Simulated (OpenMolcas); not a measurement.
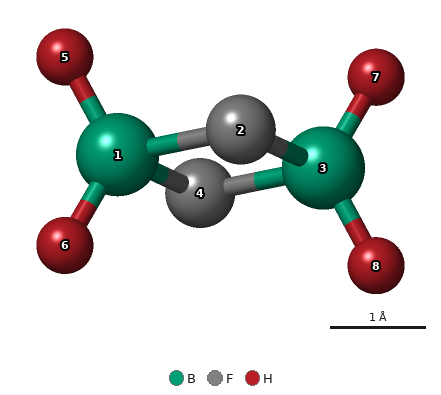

The structure (ball-and-stick view, seen at a tilt; atoms are numbered from 1 in the order of the input).

## Run report: B2H4F2 (charge +1), single-point calculation (part 1 of 3)

- system: B2H4F2, charge +1, multiplicity 2
- method: HF/3-21G, UHF (OpenMolcas 26.06)

The geometry is that of the parent species in another charge or spin state. The geometry comes from this level: PBE0-D4/def2-TZVP.

## Input
```
>>> EXPORT MOLCAS_PRINT=2

&GATEWAY
 BasLib
 $CurrDir
 Coord
 8
 angstrom
 B       -0.488000       0.947300      -0.293800
 F        0.637300       0.536000       0.670600
 B        0.488000      -0.947200       0.293900
 F       -0.636800      -0.535900      -0.671100
 H       -0.036000       1.557300      -1.210300
 H       -1.440200       1.308400       0.322000
 H        1.440200      -1.309100      -0.321600
 H        0.035400      -1.556800       1.210300
 Basis
 3-21G
 Group
 NoSym

&SEWARD

&SCF
 UHF
 Charge
 1
 Spin
 2
 Thresholds
 1e-10 1e-07 1e-07 1e-05
 PrOrbitals
 0
```

Launched with:
```bash
export MOLCAS_MEM=1860
pymolcas run.inp > run.log
```

## Log
```
--- Start Module: gateway ---

                                              &GATEWAY

                       available to each process: 1.9 GB of memory, 1 thread

 Basis Set     1 Label: B.3-21G
 Basis set is read from library:.
 basistype.tbl is not found

 Basis Set     2 Label: F.3-21G
 Basis set is read from library:.
 basistype.tbl is not found

 Basis Set     3 Label: B.3-21G
 Basis set is read from library:.
 basistype.tbl is not found

 Basis Set     4 Label: F.3-21G
 Basis set is read from library:.
 basistype.tbl is not found

 Basis Set     5 Label: H.3-21G
 Basis set is read from library:.
 basistype.tbl is not found

++    Symmetry information:
      ---------------------

                    Character Table for C1

                             E
                    a        1  x, y, xy, Rz, z, xz, Ry, yz, Rx, I
--

++    Basis set information:
      ----------------------

      Basis set label: B.3-21G.........

      Electronic valence basis set:
      ------------------
      Associated Effective Charge   5.000000 au
      Associated Actual Charge      5.000000 au
      Nuclear Model: Point charge

      Shell  nPrim  nBasis  Cartesian Spherical Contaminant
         s       6       3        X
         p       3       2        X

      Basis set label: F.3-21G.........

      Electronic valence basis set:
      ------------------
      Associated Effective Charge   9.000000 au
      Associated Actual Charge      9.000000 au
      Nuclear Model: Point charge

      Shell  nPrim  nBasis  Cartesian Spherical Contaminant
         s       6       3        X
         p       3       2        X

      Basis set label: B.3-21G.........

      Electronic valence basis set:
      ------------------
      Associated Effective Charge   5.000000 au
      Associated Actual Charge      5.000000 au
      Nuclear Model: Point charge

      Shell  nPrim  nBasis  Cartesian Spherical Contaminant
         s       6       3        X
         p       3       2        X

      Basis set label: F.3-21G.........

      Electronic valence basis set:
      ------------------
      Associated Effective Charge   9.000000 au
      Associated Actual Charge      9.000000 au
      Nuclear Model: Point charge

      Shell  nPrim  nBasis  Cartesian Spherical Contaminant
         s       6       3        X
         p       3       2        X

      Basis set label: H.3-21G.........

      Electronic valence basis set:
      ------------------
      Associated Effective Charge   1.000000 au
      Associated Actual Charge      1.000000 au
      Nuclear Model: Point charge

      Shell  nPrim  nBasis  Cartesian Spherical Contaminant
         s       3       2        X
--

++    Molecular structure info:
      -------------------------

                    ************************************************
                    **** Cartesian Coordinates / bohr, angstrom ****
                    ************************************************

     Center  Label                x              y              z                     x              y              z
        1      B1              -0.922186       1.790138      -0.555202             -0.488000       0.947300      -0.293800
        2      F2               1.204322       1.012893       1.267250              0.637300       0.536000       0.670600
        3      B3               0.922186      -1.789949       0.555391              0.488000      -0.947200       0.293900
        4      F4              -1.203378      -1.012704      -1.268195             -0.636800      -0.535900      -0.671100
        5      H5              -0.068030       2.942870      -2.287136             -0.036000       1.557300      -1.210300
        6      H6              -2.721584       2.472518       0.608492             -1.440200       1.308400       0.322000
        7      H7               2.721584      -2.473840      -0.607736              1.440200      -1.309100      -0.321600
        8      H8               0.066896      -2.941926       2.287136              0.035400      -1.556800       1.210300

                    ***************************************
                    *    InterNuclear Distances / bohr    *
                    ***************************************

               1 B1            2 F2            3 B3            4 F4            5 H5            6 H6
    1 B1       0.000000
    2 F2       2.906455        0.000000
    3 B3       4.177576        2.905558        0.000000
    4 F4       2.905744        4.040860        2.906475        0.000000
    5 H5       2.248993        4.239971        5.608927        4.239555        0.000000
    6 H6       2.248923        4.239953        5.607896        4.239537        3.955659        0.000000
    7 H7       5.609040        4.239689        2.249089        4.239864        6.320054        7.454779
    8 H8       5.607993        4.239634        2.248892        4.239796        7.454729        6.317409

               7 H7            8 H8
    7 H7       0.000000
    8 H8       3.955597        0.000000

                    *******************************************
                    *    InterNuclear Distances / angstrom    *
                    *******************************************

               1 B1            2 F2            3 B3            4 F4            5 H5            6 H6
    1 B1       0.000000
    2 F2       1.538030        0.000000
    3 B3       2.210678        1.537555        0.000000
    4 F4       1.537654        2.138331        1.538040        0.000000
    5 H5       1.190116        2.243696        2.968116        2.243476        0.000000
    6 H6       1.190079        2.243687        2.967571        2.243466        2.093244        0.000000
    7 H7       2.968176        2.243547        1.190167        2.243639        3.344429        3.944899
    8 H8       2.967622        2.243518        1.190062        2.243603        3.944873        3.343029

               7 H7            8 H8
    7 H7       0.000000
    8 H8       2.093212        0.000000

                    **************************************
                    *    Valence Bond Angles / degree    *
                    **************************************
                          Atom centers                 Phi
                      2 F2       1 B1       4 F4        88.09
                      2 F2       1 B1       5 H5       110.00
                      2 F2       1 B1       6 H6       110.00
                      4 F4       1 B1       5 H5       110.01
                      4 F4       1 B1       6 H6       110.01
                      5 H5       1 B1       6 H6       123.15
                      1 B1       2 F2       3 B3        91.91
                      2 F2       3 B3       4 F4        88.10
                      2 F2       3 B3       7 H7       110.02
                      2 F2       3 B3       8 H8       110.02
                      4 F4       3 B3       7 H7       110.00
                      4 F4       3 B3       8 H8       110.00
                      7 H7       3 B3       8 H8       123.14
                      1 B1       4 F4       3 B3        91.90

           ***************************************************************
           *              Valence Dihedral Angles / degree               *
           ***************************************************************
                    Atom centers                       Phi1     Phi2     Theta
           2 F2       1 B1       4 F4       3 B3         88.09    91.90     0.03
           3 B3       2 F2       1 B1       4 F4         91.91    88.09    -0.03
           3 B3       2 F2       1 B1       5 H5         91.91   110.00  -110.65
           3 B3       2 F2       1 B1       6 H6         91.91   110.00   110.60
           1 B1       2 F2       3 B3       4 F4         91.91    88.10     0.03
           1 B1       2 F2       3 B3       7 H7         91.91   110.02   110.64
           1 B1       2 F2       3 B3       8 H8         91.91   110.02  -110.59
           3 B3       4 F4       1 B1       5 H5         91.90   110.01   110.65
           3 B3       4 F4       1 B1       6 H6         91.90   110.01  -110.59
           1 B1       4 F4       3 B3       2 F2         91.90    88.10    -0.03
           1 B1       4 F4       3 B3       7 H7         91.90   110.00  -110.66
           1 B1       4 F4       3 B3       8 H8         91.90   110.00   110.61
--

            Nuclear Potential Energy            118.50067596 au

--- Stop Module: gateway /rc=_RC_ALL_IS_WELL_ ---

--- Start Module: seward ---

                                              &SEWARD

                       available to each process: 1.9 GB of memory, 1 thread

               SEWARD will generate:
                  Multipole Moment integrals up to order  2
                  Kinetic Energy integrals
                  Nuclear Attraction integrals (point charge)
                  One-Electron Hamiltonian integrals
                  Velocity integrals
                  Orbital angular momentum around (  0.0003   0.0001  -0.0002 )
                  Velocity quadrupole around (  0.0003   0.0001  -0.0002 )
                  Two-Electron Repulsion integrals

                   Integrals are discarded if absolute value <: 1.00E-14
                   Integral cutoff threshold is set to       <: 1.00E-16

            Nuclear Potential Energy            118.50067596 au

      Basis set specifications :
      Symmetry species         a
      Basis functions           44

--- Stop Module: seward /rc=_RC_ALL_IS_WELL_ ---

--- Start Module: scf ---

                                                &SCF

                       available to each process: 1.9 GB of memory, 1 thread

++    Input section:
      --------------

      Header of the integral files:

      Cartesian coordinates in angstrom:
      -----------------------------------------------------
      No.  Label        X            Y            Z
      -----------------------------------------------------
       1   B1        -0.48800000   0.94730000  -0.29380000
       2   F2         0.63730000   0.53600000   0.67060000
       3   B3         0.48800000  -0.94720000   0.29390000
       4   F4        -0.63680000  -0.53590000  -0.67110000
       5   H5        -0.03600000   1.55730000  -1.21030000
       6   H6        -1.44020000   1.30840000   0.32200000
       7   H7         1.44020000  -1.30910000  -0.32160000
       8   H8         0.03540000  -1.55680000   1.21030000
      -----------------------------------------------------
      Nuclear repulsion energy =  118.50067596
--

++    Orbital specifications:
      -----------------------

      Symmetry species               1
                                     a
      Frozen orbitals                0
      Start temperature = 0.500
      End temperature   = 0.010
      Temperature Factor= 0.460
      Deleted orbitals               0
      Total number of orbitals      44
      Number of basis functions     44
--

      Molecular charge                           1.000

++    Optimization specifications:
      ----------------------------

      SCF Algorithm: Conventional USCF
      D(i)-D(i-1) density differences are used
      Number of density matrices in core                 5
      Maximum number of NDDO SCF iterations            400
      Maximum number of HF SCF iterations              400
      Threshold for SCF energy change             1.00E-10
      Threshold for density matrix                1.00E-07
      Threshold for Fock matrix                   1.00E-07
      Threshold for linear dependence             1.00E-09
      Threshold at which DIIS is turned on        1.50E-01
      Maximum depth in the DIIS procedure                5
      Maximum depth in the BFGS Hessian update          30
      Threshold at which QNR/C2DIIS is turned on  7.50E-02
      Threshold for Norm(delta) (QNR/C2DIIS)      1.00E-05
      All orbitals punched on: UHFORB
--

      Input vectors read from INPORB
      Orbital file label: *Guess orbitals

++ Convergence information
                               UHF SCF        iterations: Energy and convergence statistics

Iter     Tot. SCF        One-elec.       Two-elec.     Energy      Max Dij or  Max Fij      DNorm      TNorm      AccCon     Time
         Energy          Energy          Energy        Change      Delta Norm                                                in Sec.
   1  -241.357611629  -553.878797255   194.020509663   0.00E+00    1.36E-01*   4.06E-01*    8.17E+00   9.17E+01   None         0.
   2  -245.560765320  -579.709883332   215.648442049  -4.20E+00*   4.99E-01*   4.20E-01*    4.67E+00   9.61E+01   EDIIS        0.
   3  -246.799327154  -555.965460683   190.665457566  -1.24E+00*   3.48E-01*   3.39E-01*    4.98E+00   9.10E+01   EDIIS        0.
   4  -248.464093038  -576.314710768   209.349941767  -1.66E+00*   3.03E-01*   2.45E-01*    3.21E+00   9.49E+01   EDIIS        0.
   5  -248.686312624  -566.981635843   199.794647256  -2.22E-01*   2.71E-01*   1.76E-01*    1.71E+00   9.30E+01   EDIIS        0.
   6  -248.816557934  -572.344859513   205.027625616  -1.30E-01*   1.33E-01*   8.39E-02*    8.15E-01   9.41E+01   EDIIS        0.
   7  -248.833088595  -569.733215448   202.399450891  -1.65E-02*   4.99E-02*   4.59E-02*    4.40E-01   9.35E+01   EDIIS        0.
   8  -248.842252945  -571.073239093   203.730310186  -9.16E-03*   2.71E-02*   1.71E-02*    1.61E-01   9.38E+01   EDIIS        0.

       Fermi aufbau procedure completed!
      nOcc(alpha)=   16
      nOcc(beta) =   15
```

Time and hardware: the OpenMolcas run behind this (8 atoms in its input) took 1.6 s on one thread of Intel Xeon 6975P-C (Granite Rapids). The host was shared, so the time is rough.
